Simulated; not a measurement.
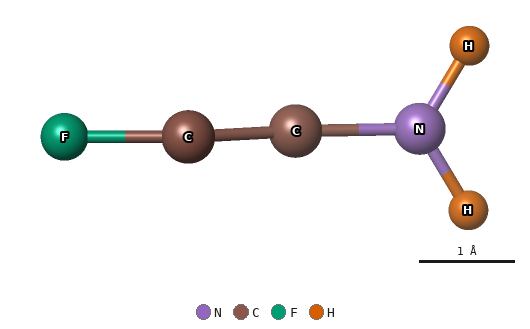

Figure 1. The starting structure (ball-and-stick view, seen at an oblique angle). Bond lengths as drawn: C–C 1.24 Å, C–F 1.30 Å, C–N 1.33 Å and H–N 1.02 Å.

**Run report: C2H2FN, molecular dynamics (part 1 of 5)**

The run: molecular dynamics of C2H2FN. Method and program: RKS PBE-D4/def2-SVP.

It belongs to a series of runs on one base structure; here: dynamics from the highest image of the converged band.

### Input
```yaml
crystal:
  periodic: [false, false, false]
  atoms:
    - { symbol: "N", position_ang: [-0.262302, 1.051421, -0.162946] }
    - { symbol: C, position_ang: [0.017837, -0.243496, -0.001278] }
    - { symbol: C, position_ang: [0.48978, -1.349985, 0.295444] }
    - { symbol: F, position_ang: [0.535116, -2.652659, 0.271447] }
    - { symbol: H, position_ang: [0.150807, 1.589492, -0.922727] }
    - { symbol: H, position_ang: [-0.889239, 1.541326, 0.473859] }
basis:
  gaussian: { orbitals: def2-SVP }
hamiltonian:
  xc: pbe
  dispersion: d4
md:
  timestep: 0.5
  n_steps: 200
  ensemble: nve
  temperature: 300.0
  initial_velocities: maxwell_boltzmann
  seed: 5576
```

Run as:
```bash
dft run input.yaml --threads 1 --pin off --max-ram 2048MiB --backend cpu --events-out ev --progress --plain --runs-dir out
```

### Log
```
Engine: dft, aarch64-unknown-linux-gnu
Functional definition: PBE
  parameter kappa = 0.804
  parameter beta = 0.06672455060314922
  exchange = pbe_x(kappa = kappa, mu = beta*pi^2/3)
  correlation = pbe_c(beta = beta)
752 factors; their error is unknown
mean field evaluation 1: about -6291.6840 eV, gradient 5.5e1 eV
mean field evaluation 2: about -6273.7329 eV, gradient 9.9e1 eV
mean field evaluation 4: about -6298.4898 eV, gradient 8.2e0 eV
mean field evaluation 8: about -6298.6301 eV, gradient 4.7e-2 eV
mean field evaluation 16: about -6298.5930 eV, gradient 1.9e-5 eV
mean field -6298.59303242 eV, -231.4690246019 hartree, gradient 1.9e-5 eV, S^2 0.000000; 0 other end points of the search recorded, 0 dependent functions left out
the calculation of the forces begins
reference -6298.59305339 eV, -231.4690253725 hartree; 15, 15 occupied and 51, 51 virtual orbitals, 752 factors
md step     0: t =     0.00 fs  T =   300.0 K  F+E_penalty+E_count = -6298.66459124 eV  E_kin = 0.155112 eV  conserved = -6298.50947924 eV  (26 SCF iters)
these checks for a lower state are left out or cut short: starts, cluster_reference, orbital_swaps, neighbouring_geometries, increment
752 factors; their error is unknown
mean field -6298.58776183 eV, -231.4688309113 hartree, gradient 1.4e-5 eV, S^2 0.000000; 0 other end points of the search recorded, 0 dependent functions left out
the calculation of the forces begins
reference -6298.58778303 eV, -231.4688316903 hartree; 15, 15 occupied and 51, 51 virtual orbitals, 752 factors
md step     1: t =     0.50 fs  T =   290.0 K  F+E_penalty+E_count = -6298.65930118 eV  E_kin = 0.149944 eV  conserved = -6298.50935765 eV  (30 SCF iters)
[... from here on the SCF iterations and repeated set-up lines of each step are left out, up to the last step ...]
md step     2: t =     1.00 fs  T =   261.3 K  F+E_penalty+E_count = -6298.64416840 eV  E_kin = 0.135116 eV  conserved = -6298.50905254 eV  (31 SCF iters)
md step     3: t =     1.50 fs  T =   222.9 K  F+E_penalty+E_count = -6298.62394443 eV  E_kin = 0.115261 eV  conserved = -6298.50868355 eV  (30 SCF iters)
md step     4: t =     2.00 fs  T =   185.8 K  F+E_penalty+E_count = -6298.60444251 eV  E_kin = 0.096077 eV  conserved = -6298.50836534 eV  (30 SCF iters)
md step     5: t =     2.50 fs  T =   159.6 K  F+E_penalty+E_count = -6298.59070880 eV  E_kin = 0.082527 eV  conserved = -6298.50818143 eV  (30 SCF iters)
md step     6: t =     3.00 fs  T =   149.9 K  F+E_penalty+E_count = -6298.58566815 eV  E_kin = 0.077494 eV  conserved = -6298.50817402 eV  (30 SCF iters)
md step     7: t =     3.50 fs  T =   156.9 K  F+E_penalty+E_count = -6298.58943977 eV  E_kin = 0.081100 eV  conserved = -6298.50833977 eV  (30 SCF iters)
md step     8: t =     4.00 fs  T =   175.6 K  F+E_penalty+E_count = -6298.59940534 eV  E_kin = 0.090778 eV  conserved = -6298.50862706 eV  (30 SCF iters)
md step     9: t =     4.50 fs  T =   197.5 K  F+E_penalty+E_count = -6298.61106131 eV  E_kin = 0.102122 eV  conserved = -6298.50893899 eV  (30 SCF iters)
md step    10: t =     5.00 fs  T =   213.6 K  F+E_penalty+E_count = -6298.61957559 eV  E_kin = 0.110423 eV  conserved = -6298.50915258 eV  (31 SCF iters)
md step    11: t =     5.50 fs  T =   217.7 K  F+E_penalty+E_count = -6298.62170705 eV  E_kin = 0.112543 eV  conserved = -6298.50916367 eV  (30 SCF iters)
md step    12: t =     6.00 fs  T =   209.7 K  F+E_penalty+E_count = -6298.61736997 eV  E_kin = 0.108420 eV  conserved = -6298.50894958 eV  (30 SCF iters)
md step    13: t =     6.50 fs  T =   195.9 K  F+E_penalty+E_count = -6298.60990466 eV  E_kin = 0.101294 eV  conserved = -6298.50861103 eV  (30 SCF iters)
md step    14: t =     7.00 fs  T =   186.0 K  F+E_penalty+E_count = -6298.60448593 eV  E_kin = 0.096146 eV  conserved = -6298.50833984 eV  (30 SCF iters)
md step    15: t =     7.50 fs  T =   187.4 K  F+E_penalty+E_count = -6298.60521805 eV  E_kin = 0.096915 eV  conserved = -6298.50830355 eV  (30 SCF iters)
md step    16: t =     8.00 fs  T =   201.4 K  F+E_penalty+E_count = -6298.61263999 eV  E_kin = 0.104114 eV  conserved = -6298.50852567 eV  (30 SCF iters)
md step    17: t =     8.50 fs  T =   221.5 K  F+E_penalty+E_count = -6298.62337253 eV  E_kin = 0.114502 eV  conserved = -6298.50887030 eV  (27 SCF iters)
md step    18: t =     9.00 fs  T =   237.9 K  F+E_penalty+E_count = -6298.63213722 eV  E_kin = 0.122994 eV  conserved = -6298.50914325 eV  (30 SCF iters)
md step    19: t =     9.50 fs  T =   242.7 K  F+E_penalty+E_count = -6298.63468396 eV  E_kin = 0.125468 eV  conserved = -6298.50921576 eV  (30 SCF iters)
md step    20: t =    10.00 fs  T =   233.5 K  F+E_penalty+E_count = -6298.62979572 eV  E_kin = 0.120719 eV  conserved = -6298.50907713 eV  (31 SCF iters)
md step    21: t =    10.50 fs  T =   214.1 K  F+E_penalty+E_count = -6298.61953077 eV  E_kin = 0.110723 eV  conserved = -6298.50880746 eV  (31 SCF iters)
md step    22: t =    11.00 fs  T =   192.5 K  F+E_penalty+E_count = -6298.60804812 eV  E_kin = 0.099530 eV  conserved = -6298.50851819 eV  (30 SCF iters)
md step    23: t =    11.50 fs  T =   177.1 K  F+E_penalty+E_count = -6298.59988320 eV  E_kin = 0.091578 eV  conserved = -6298.50830553 eV  (30 SCF iters)
md step    24: t =    12.00 fs  T =   174.4 K  F+E_penalty+E_count = -6298.59840364 eV  E_kin = 0.090174 eV  conserved = -6298.50823012 eV  (30 SCF iters)
md step    25: t =    12.50 fs  T =   186.6 K  F+E_penalty+E_count = -6298.60480995 eV  E_kin = 0.096497 eV  conserved = -6298.50831327 eV  (31 SCF iters)
md step    26: t =    13.00 fs  T =   211.3 K  F+E_penalty+E_count = -6298.61777469 eV  E_kin = 0.109236 eV  conserved = -6298.50853834 eV  (31 SCF iters)
md step    27: t =    13.50 fs  T =   241.5 K  F+E_penalty+E_count = -6298.63370847 eV  E_kin = 0.124855 eV  conserved = -6298.50885311 eV  (31 SCF iters)
md step    28: t =    14.00 fs  T =   267.8 K  F+E_penalty+E_count = -6298.64762209 eV  E_kin = 0.138451 eV  conserved = -6298.50917112 eV  (31 SCF iters)
md step    29: t =    14.50 fs  T =   280.7 K  F+E_penalty+E_count = -6298.65452585 eV  E_kin = 0.145142 eV  conserved = -6298.50938429 eV  (31 SCF iters)
md step    30: t =    15.00 fs  T =   274.2 K  F+E_penalty+E_count = -6298.65114066 eV  E_kin = 0.141748 eV  conserved = -6298.50939285 eV  (31 SCF iters)
md step    31: t =    15.50 fs  T =   248.0 K  F+E_penalty+E_count = -6298.63741041 eV  E_kin = 0.128252 eV  conserved = -6298.50915871 eV  (31 SCF iters)
md step    32: t =    16.00 fs  T =   209.4 K  F+E_penalty+E_count = -6298.61702538 eV  E_kin = 0.108274 eV  conserved = -6298.50875093 eV  (30 SCF iters)
md step    33: t =    16.50 fs  T =   170.1 K  F+E_penalty+E_count = -6298.59630045 eV  E_kin = 0.087959 eV  conserved = -6298.50834137 eV  (30 SCF iters)
md step    34: t =    17.00 fs  T =   142.0 K  F+E_penalty+E_count = -6298.58153586 eV  E_kin = 0.073414 eV  conserved = -6298.50812188 eV  (30 SCF iters)
md step    35: t =    17.50 fs  T =   131.4 K  F+E_penalty+E_count = -6298.57612606 eV  E_kin = 0.067941 eV  conserved = -6298.50818513 eV  (27 SCF iters)
md step    36: t =    18.00 fs  T =   136.7 K  F+E_penalty+E_count = -6298.57916210 eV  E_kin = 0.070696 eV  conserved = -6298.50846600 eV  (30 SCF iters)
md step    37: t =    18.50 fs  T =   150.1 K  F+E_penalty+E_count = -6298.58637977 eV  E_kin = 0.077584 eV  conserved = -6298.50879553 eV  (30 SCF iters)
md step    38: t =    19.00 fs  T =   161.8 K  F+E_penalty+E_count = -6298.59268251 eV  E_kin = 0.083668 eV  conserved = -6298.50901493 eV  (30 SCF iters)
md step    39: t =    19.50 fs  T =   165.4 K  F+E_penalty+E_count = -6298.59457469 eV  E_kin = 0.085520 eV  conserved = -6298.50905517 eV  (30 SCF iters)
md step    40: t =    20.00 fs  T =   159.3 K  F+E_penalty+E_count = -6298.59128919 eV  E_kin = 0.082347 eV  conserved = -6298.50894187 eV  (30 SCF iters)
md step    41: t =    20.50 fs  T =   146.4 K  F+E_penalty+E_count = -6298.58447024 eV  E_kin = 0.075718 eV  conserved = -6298.50875254 eV  (30 SCF iters)
md step    42: t =    21.00 fs  T =   132.4 K  F+E_penalty+E_count = -6298.57701158 eV  E_kin = 0.068441 eV  conserved = -6298.50857026 eV  (32 SCF iters)
md step    43: t =    21.50 fs  T =   122.4 K  F+E_penalty+E_count = -6298.57175317 eV  E_kin = 0.063296 eV  conserved = -6298.50845683 eV  (31 SCF iters)
md step    44: t =    22.00 fs  T =   120.0 K  F+E_penalty+E_count = -6298.57047889 eV  E_kin = 0.062034 eV  conserved = -6298.50844484 eV  (31 SCF iters)
md step    45: t =    22.50 fs  T =   125.4 K  F+E_penalty+E_count = -6298.57337413 eV  E_kin = 0.064836 eV  conserved = -6298.50853837 eV  (32 SCF iters)
md step    46: t =    23.00 fs  T =   135.8 K  F+E_penalty+E_count = -6298.57895380 eV  E_kin = 0.070239 eV  conserved = -6298.50871488 eV  (31 SCF iters)
md step    47: t =    23.50 fs  T =   146.1 K  F+E_penalty+E_count = -6298.58444028 eV  E_kin = 0.075516 eV  conserved = -6298.50892470 eV  (32 SCF iters)
md step    48: t =    24.00 fs  T =   149.9 K  F+E_penalty+E_count = -6298.58657975 eV  E_kin = 0.077484 eV  conserved = -6298.50909547 eV  (32 SCF iters)
md step    49: t =    24.50 fs  T =   142.5 K  F+E_penalty+E_count = -6298.58281692 eV  E_kin = 0.073673 eV  conserved = -6298.50914417 eV  (31 SCF iters)
md step    50: t =    25.00 fs  T =   122.9 K  F+E_penalty+E_count = -6298.57257629 eV  E_kin = 0.063564 eV  conserved = -6298.50901228 eV  (31 SCF iters)
md step    51: t =    25.50 fs  T =    95.5 K  F+E_penalty+E_count = -6298.55811216 eV  E_kin = 0.049402 eV  conserved = -6298.50871028 eV  (30 SCF iters)
md step    52: t =    26.00 fs  T =    69.5 K  F+E_penalty+E_count = -6298.54426092 eV  E_kin = 0.035916 eV  conserved = -6298.50834447 eV  (30 SCF iters)
md step    53: t =    26.50 fs  T =    55.4 K  F+E_penalty+E_count = -6298.53674726 eV  E_kin = 0.028661 eV  conserved = -6298.50808577 eV  (28 SCF iters)
md step    54: t =    27.00 fs  T =    60.9 K  F+E_penalty+E_count = -6298.53956635 eV  E_kin = 0.031490 eV  conserved = -6298.50807647 eV  (31 SCF iters)
md step    55: t =    27.50 fs  T =    86.1 K  F+E_penalty+E_count = -6298.55284471 eV  E_kin = 0.044509 eV  conserved = -6298.50833548 eV  (32 SCF iters)
md step    56: t =    28.00 fs  T =   123.4 K  F+E_penalty+E_count = -6298.57256651 eV  E_kin = 0.063825 eV  conserved = -6298.50874165 eV  (31 SCF iters)
md step    57: t =    28.50 fs  T =   161.1 K  F+E_penalty+E_count = -6298.59239757 eV  E_kin = 0.083285 eV  conserved = -6298.50911269 eV  (32 SCF iters)
md step    58: t =    29.00 fs  T =   187.9 K  F+E_penalty+E_count = -6298.60646715 eV  E_kin = 0.097159 eV  conserved = -6298.50930857 eV  (31 SCF iters)
md step    59: t =    29.50 fs  T =   197.8 K  F+E_penalty+E_count = -6298.61156505 eV  E_kin = 0.102279 eV  conserved = -6298.50928574 eV  (31 SCF iters)
md step    60: t =    30.00 fs  T =   191.1 K  F+E_penalty+E_count = -6298.60789082 eV  E_kin = 0.098803 eV  conserved = -6298.50908743 eV  (32 SCF iters)
md step    61: t =    30.50 fs  T =   173.4 K  F+E_penalty+E_count = -6298.59844742 eV  E_kin = 0.089646 eV  conserved = -6298.50880106 eV  (31 SCF iters)
md step    62: t =    31.00 fs  T =   153.1 K  F+E_penalty+E_count = -6298.58769566 eV  E_kin = 0.079177 eV  conserved = -6298.50851866 eV  (31 SCF iters)
md step    63: t =    31.50 fs  T =   138.8 K  F+E_penalty+E_count = -6298.58008465 eV  E_kin = 0.071769 eV  conserved = -6298.50831534 eV  (31 SCF iters)
md step    64: t =    32.00 fs  T =   136.5 K  F+E_penalty+E_count = -6298.57883363 eV  E_kin = 0.070594 eV  conserved = -6298.50823932 eV  (30 SCF iters)
md step    65: t =    32.50 fs  T =   148.6 K  F+E_penalty+E_count = -6298.58514108 eV  E_kin = 0.076833 eV  conserved = -6298.50830854 eV  (30 SCF iters)
md step    66: t =    33.00 fs  T =   172.9 K  F+E_penalty+E_count = -6298.59790239 eV  E_kin = 0.089397 eV  conserved = -6298.50850573 eV  (30 SCF iters)
md step    67: t =    33.50 fs  T =   203.5 K  F+E_penalty+E_count = -6298.61401177 eV  E_kin = 0.105237 eV  conserved = -6298.50877431 eV  (30 SCF iters)
md step    68: t =    34.00 fs  T =   232.6 K  F+E_penalty+E_count = -6298.62929243 eV  E_kin = 0.120270 eV  conserved = -6298.50902230 eV  (30 SCF iters)
md step    69: t =    34.50 fs  T =   253.0 K  F+E_penalty+E_count = -6298.63995556 eV  E_kin = 0.130809 eV  conserved = -6298.50914612 eV  (30 SCF iters)
md step    70: t =    35.00 fs  T =   261.3 K  F+E_penalty+E_count = -6298.64418877 eV  E_kin = 0.135111 eV  conserved = -6298.50907783 eV  (30 SCF iters)
md step    71: t =    35.50 fs  T =   259.8 K  F+E_penalty+E_count = -6298.64314086 eV  E_kin = 0.134303 eV  conserved = -6298.50883835 eV  (30 SCF iters)
md step    72: t =    36.00 fs  T =   255.2 K  F+E_penalty+E_count = -6298.64052651 eV  E_kin = 0.131972 eV  conserved = -6298.50855474 eV  (26 SCF iters)
md step    73: t =    36.50 fs  T =   255.8 K  F+E_penalty+E_count = -6298.64066515 eV  E_kin = 0.132265 eV  conserved = -6298.50840026 eV  (29 SCF iters)
md step    74: t =    37.00 fs  T =   265.7 K  F+E_penalty+E_count = -6298.64588078 eV  E_kin = 0.137400 eV  conserved = -6298.50848100 eV  (29 SCF iters)
md step    75: t =    37.50 fs  T =   282.7 K  F+E_penalty+E_count = -6298.65493242 eV  E_kin = 0.146175 eV  conserved = -6298.50875693 eV  (29 SCF iters)
md step    76: t =    38.00 fs  T =   298.9 K  F+E_penalty+E_count = -6298.66361458 eV  E_kin = 0.154545 eV  conserved = -6298.50907005 eV  (30 SCF iters)
md step    77: t =    38.50 fs  T =   305.3 K  F+E_penalty+E_count = -6298.66712196 eV  E_kin = 0.157869 eV  conserved = -6298.50925260 eV  (30 SCF iters)
md step    78: t =    39.00 fs  T =   296.7 K  F+E_penalty+E_count = -6298.66260189 eV  E_kin = 0.153380 eV  conserved = -6298.50922192 eV  (30 SCF iters)
md step    79: t =    39.50 fs  T =   273.6 K  F+E_penalty+E_count = -6298.65046868 eV  E_kin = 0.141466 eV  conserved = -6298.50900247 eV  (30 SCF iters)
md step    80: t =    40.00 fs  T =   242.5 K  F+E_penalty+E_count = -6298.63409287 eV  E_kin = 0.125405 eV  conserved = -6298.50868770 eV  (30 SCF iters)
md step    81: t =    40.50 fs  T =   212.7 K  F+E_penalty+E_count = -6298.61838675 eV  E_kin = 0.109999 eV  conserved = -6298.50838808 eV  (31 SCF iters)
md step    82: t =    41.00 fs  T =   193.2 K  F+E_penalty+E_count = -6298.60807482 eV  E_kin = 0.099881 eV  conserved = -6298.50819350 eV  (31 SCF iters)
md step    83: t =    41.50 fs  T =   189.7 K  F+E_penalty+E_count = -6298.60624308 eV  E_kin = 0.098085 eV  conserved = -6298.50815830 eV  (30 SCF iters)
md step    84: t =    42.00 fs  T =   203.4 K  F+E_penalty+E_count = -6298.61345044 eV  E_kin = 0.105153 eV  conserved = -6298.50829699 eV  (30 SCF iters)
md step    85: t =    42.50 fs  T =   230.0 K  F+E_penalty+E_count = -6298.62749479 eV  E_kin = 0.118912 eV  conserved = -6298.50858281 eV  (30 SCF iters)
md step    86: t =    43.00 fs  T =   260.9 K  F+E_penalty+E_count = -6298.64386336 eV  E_kin = 0.134917 eV  conserved = -6298.50894684 eV  (30 SCF iters)
md step    87: t =    43.50 fs  T =   285.5 K  F+E_penalty+E_count = -6298.65687131 eV  E_kin = 0.147591 eV  conserved = -6298.50928002 eV  (31 SCF iters)
md step    88: t =    44.00 fs  T =   293.9 K  F+E_penalty+E_count = -6298.66140102 eV  E_kin = 0.151945 eV  conserved = -6298.50945598 eV  (30 SCF iters)
md step    89: t =    44.50 fs  T =   281.4 K  F+E_penalty+E_count = -6298.65487025 eV  E_kin = 0.145493 eV  conserved = -6298.50937728 eV  (30 SCF iters)
md step    90: t =    45.00 fs  T =   250.7 K  F+E_penalty+E_count = -6298.63867964 eV  E_kin = 0.129640 eV  conserved = -6298.50903965 eV  (26 SCF iters)
md step    91: t =    45.50 fs  T =   212.0 K  F+E_penalty+E_count = -6298.61817906 eV  E_kin = 0.109607 eV  conserved = -6298.50857182 eV  (30 SCF iters)
md step    92: t =    46.00 fs  T =   178.8 K  F+E_penalty+E_count = -6298.60063338 eV  E_kin = 0.092440 eV  conserved = -6298.50819331 eV  (30 SCF iters)
md step    93: t =    46.50 fs  T =   162.1 K  F+E_penalty+E_count = -6298.59188140 eV  E_kin = 0.083793 eV  conserved = -6298.50808859 eV  (30 SCF iters)
md step    94: t =    47.00 fs  T =   164.9 K  F+E_penalty+E_count = -6298.59356476 eV  E_kin = 0.085279 eV  conserved = -6298.50828566 eV  (30 SCF iters)
md step    95: t =    47.50 fs  T =   181.9 K  F+E_penalty+E_count = -6298.60269577 eV  E_kin = 0.094050 eV  conserved = -6298.50864561 eV  (30 SCF iters)
md step    96: t =    48.00 fs  T =   202.6 K  F+E_penalty+E_count = -6298.61371944 eV  E_kin = 0.104750 eV  conserved = -6298.50896960 eV  (29 SCF iters)
md step    97: t =    48.50 fs  T =   217.4 K  F+E_penalty+E_count = -6298.62152585 eV  E_kin = 0.112404 eV  conserved = -6298.50912228 eV  (30 SCF iters)
md step    98: t =    49.00 fs  T =   221.4 K  F+E_penalty+E_count = -6298.62357649 eV  E_kin = 0.114495 eV  conserved = -6298.50908190 eV  (31 SCF iters)
md step    99: t =    49.50 fs  T =   215.5 K  F+E_penalty+E_count = -6298.62033183 eV  E_kin = 0.111419 eV  conserved = -6298.50891275 eV  (30 SCF iters)
md step   100: t =    50.00 fs  T =   204.3 K  F+E_penalty+E_count = -6298.61432402 eV  E_kin = 0.105615 eV  conserved = -6298.50870932 eV  (31 SCF iters)
md step   101: t =    50.50 fs  T =   193.7 K  F+E_penalty+E_count = -6298.60869445 eV  E_kin = 0.100141 eV  conserved = -6298.50855386 eV  (31 SCF iters)
md step   102: t =    51.00 fs  T =   188.3 K  F+E_penalty+E_count = -6298.60587030 eV  E_kin = 0.097371 eV  conserved = -6298.50849921 eV  (30 SCF iters)
md step   103: t =    51.50 fs  T =   189.8 K  F+E_penalty+E_count = -6298.60670463 eV  E_kin = 0.098142 eV  conserved = -6298.50856277 eV  (30 SCF iters)
md step   104: t =    52.00 fs  T =   196.2 K  F+E_penalty+E_count = -6298.61018118 eV  E_kin = 0.101453 eV  conserved = -6298.50872814 eV  (30 SCF iters)
md step   105: t =    52.50 fs  T =   202.6 K  F+E_penalty+E_count = -6298.61369355 eV  E_kin = 0.104750 eV  conserved = -6298.50894352 eV  (30 SCF iters)
md step   106: t =    53.00 fs  T =   202.7 K  F+E_penalty+E_count = -6298.61390437 eV  E_kin = 0.104780 eV  conserved = -6298.50912401 eV  (30 SCF iters)
md step   107: t =    53.50 fs  T =   191.4 K  F+E_penalty+E_count = -6298.60810656 eV  E_kin = 0.098936 eV  conserved = -6298.50917073 eV  (29 SCF iters)
md step   108: t =    54.00 fs  T =   167.8 K  F+E_penalty+E_count = -6298.59575497 eV  E_kin = 0.086741 eV  conserved = -6298.50901374 eV  (27 SCF iters)
md step   109: t =    54.50 fs  T =   136.9 K  F+E_penalty+E_count = -6298.57947832 eV  E_kin = 0.070808 eV  conserved = -6298.50867074 eV  (31 SCF iters)
md step   110: t =    55.00 fs  T =   109.1 K  F+E_penalty+E_count = -6298.56470873 eV  E_kin = 0.056431 eV  conserved = -6298.50827752 eV  (31 SCF iters)
md step   111: t =    55.50 fs  T =    95.7 K  F+E_penalty+E_count = -6298.55753950 eV  E_kin = 0.049500 eV  conserved = -6298.50803981 eV  (30 SCF iters)
md step   112: t =    56.00 fs  T =   103.5 K  F+E_penalty+E_count = -6298.56159984 eV  E_kin = 0.053491 eV  conserved = -6298.50810861 eV  (30 SCF iters)
md step   113: t =    56.50 fs  T =   130.2 K  F+E_penalty+E_count = -6298.57580100 eV  E_kin = 0.067331 eV  conserved = -6298.50846988 eV  (30 SCF iters)
md step   114: t =    57.00 fs  T =   165.6 K  F+E_penalty+E_count = -6298.59455658 eV  E_kin = 0.085608 eV  conserved = -6298.50894841 eV  (30 SCF iters)
md step   115: t =    57.50 fs  T =   195.5 K  F+E_penalty+E_count = -6298.61041978 eV  E_kin = 0.101097 eV  conserved = -6298.50932306 eV  (31 SCF iters)
```

Time and hardware: the PBE-D4/def2-SVP dynamics run behind this (6 atoms in its input) took 6.4 min of wall time on one thread of Arm Neoverse N1, with a peak memory of 0.1 GiB. The host was shared, so the time is rough. The program was a development build.
